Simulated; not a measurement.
C$_{2}$H$_{4}$BrFO: several calculations on one system

### Relaxation

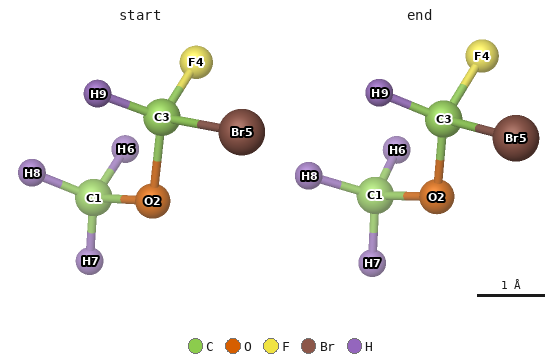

The structure of C₂H₄BrFO before (left) and after (right) a relaxation, at one scale.

The picture is a ball-and-stick view, seen from a free direction.

The run was meant to prepare an end point of a later path (torsion) calculation, from a guessed geometry; whether the relaxed structure still is that end point isn't judged here.

Level of theory: RKS PBE0-D4/def2-SVP. (no spin polarisation; force threshold 0.015 eV/Å; at most 40 steps)

### Summarise the run.

The largest moves after the best rigid fit, 0.14 Å, are those of Br5 and H6. By element the largest moves are Br 0.14 Å, H 0.13 Å, F 0.13 Å, O 0.10 Å, C 0.04 Å. Some distances before and after: C3–F4 1.266 → 1.354 Å, O2–C3 1.423 → 1.348 Å, C1–H6 1.163 → 1.102 Å, C1–H8 1.050 → 1.105 Å. Bond angles that change, for instance: F4–C3–H9 113.6° → 107.6°, O2–C1–H6 106.2° → 111.3°, H7–C1–H8 113.1° → 109.0°. After 6 geometry steps the energy has fallen by 9.86 kcal/mol. Largest force component: 3.7 eV/Å at the start, 0.0095 eV/Å at the end.

### Relaxation

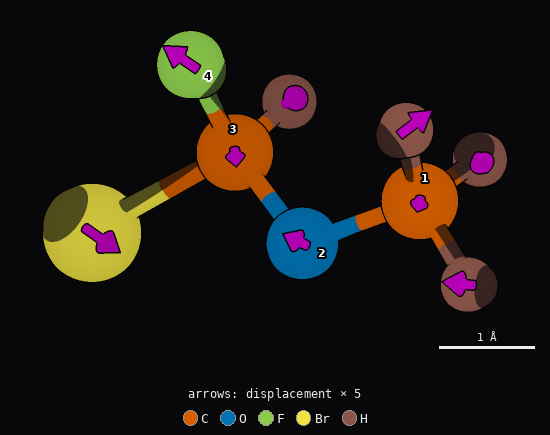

This is a relaxation of C2H4BrFO. The starting structure is drawn faded, the final one solid; purple arrows show the displacements, 5 times their true length. The two geometries are superimposed by the best rigid fit.

The picture is a ball-and-stick view, seen at a tilt.

The run was meant to prepare an end point of a later path (torsion) calculation, from a guessed geometry; whether the relaxed structure still is that end point isn't judged here.

Method: RKS PBE0-D4/def2-SVP. (no spin polarisation; force threshold 0.015 eV/Å; at most 40 steps)

> What happened in the run?

The atom that moves furthest after the best rigid fit is an H atom (0.12 Å). Largest moves by element: H 0.12 Å, Br 0.11 Å, F 0.10 Å, O 0.07 Å, C 0.05 Å. Among the contacts that change: C–F 1.266 → 1.354 Å, C–O 1.423 → 1.347 Å, C–H 1.163 → 1.096 Å, C–H 1.050 → 1.101 Å. Among the angles between lasting bonds that change: F–C–H 113.6° → 107.6°, H–C–H 113.1° → 109.1°, Br–C–H 104.7° → 107.0°. Over 7 geometry steps the energy falls by 9.53 kcal/mol. Largest force component: 3.8 eV/Å at the start, 0.012 eV/Å at the end.

### Path

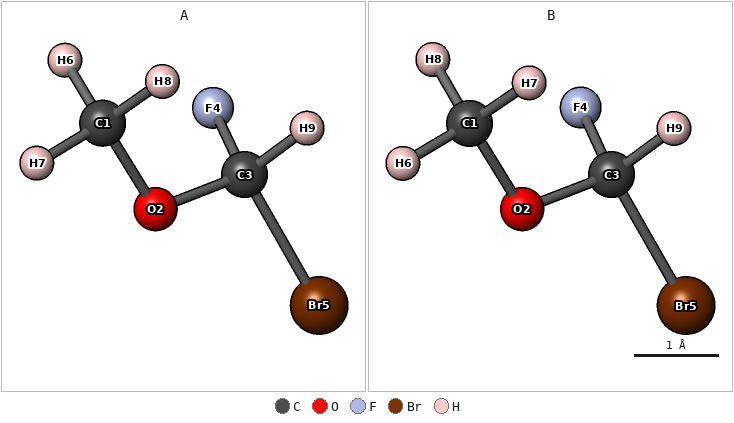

The two relaxed end points of a path for C$_{2}$H$_{4}$BrFO. Style: ball-and-stick. Shown from a free direction.

All numbers below come from RKS PBE0-D4/def2-SVP.

Settings: 5 movable images; climbing image; force threshold 0.03 eV/Å; iteration limit 60.

Start:
```xyz
9

C    -0.1455   -1.0489   -0.6608
O     0.6567    0.0814   -0.3820
C     0.1571    0.8881    0.5749
F    -0.9615    1.5229    0.1529
Br    1.5030    2.2112    1.0121
H    -1.1161   -0.7550   -1.0910
H     0.4057   -1.6566   -1.3880
H    -0.3194   -1.6485    0.2513
H    -0.0915    0.3590    1.5135
```

End:
```xyz
9

C    -0.2640   -0.9593   -0.7520
O     0.3032    0.3280   -0.6122
C     0.2626    0.8149    0.6435
F    -1.0042    1.1084    1.0198
Br    1.3246    2.4339    0.6974
H    -0.1013   -1.2659   -1.7919
H     0.2282   -1.6859   -0.0803
H    -1.3448   -0.9464   -0.5398
H     0.6842    0.1258    1.3984
```

Predict the minimum-energy path and its barrier.

The barrier is about 6.4 kJ/mol in both directions, with image 3 at the top; the ends have the same energy. The motion is a rotation about the C1–O2 bond by about 120°. No bond forms or breaks between the ends. Bond angles that change up to the highest image, for instance: O2–C1–H7 106.8° → 109.3°, O2–C1–H6 111.3° → 108.9°. The band is converged. At the top, the vibrational analysis gives one imaginary mode (178i cm⁻¹), as a transition state must have.

Energies of the converged images:

| image | path (Å) | E (kJ/mol) |
| --- | --- | --- |
| 0 | 0.00 | 0.0 |
| 1 | 0.48 | 1.2 |
| 2 | 0.97 | 4.4 |
| 3 | 1.45 | 6.4 |
| 4 | 1.98 | 4.3 |
| 5 | 2.50 | 1.1 |
| 6 | 3.02 | 0.0 |

The geometry at the top of the path:

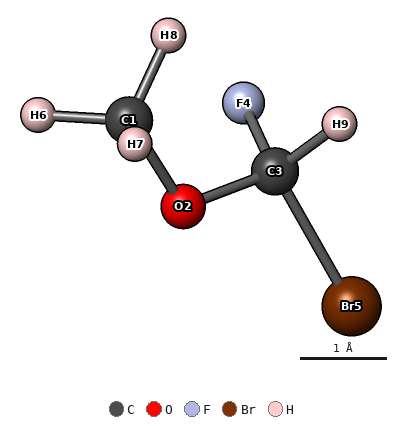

Cost: 84 s on 2 threads of AMD EPYC 9R14 (Zen 4), on a shared host, peak memory 0.28 GiB.
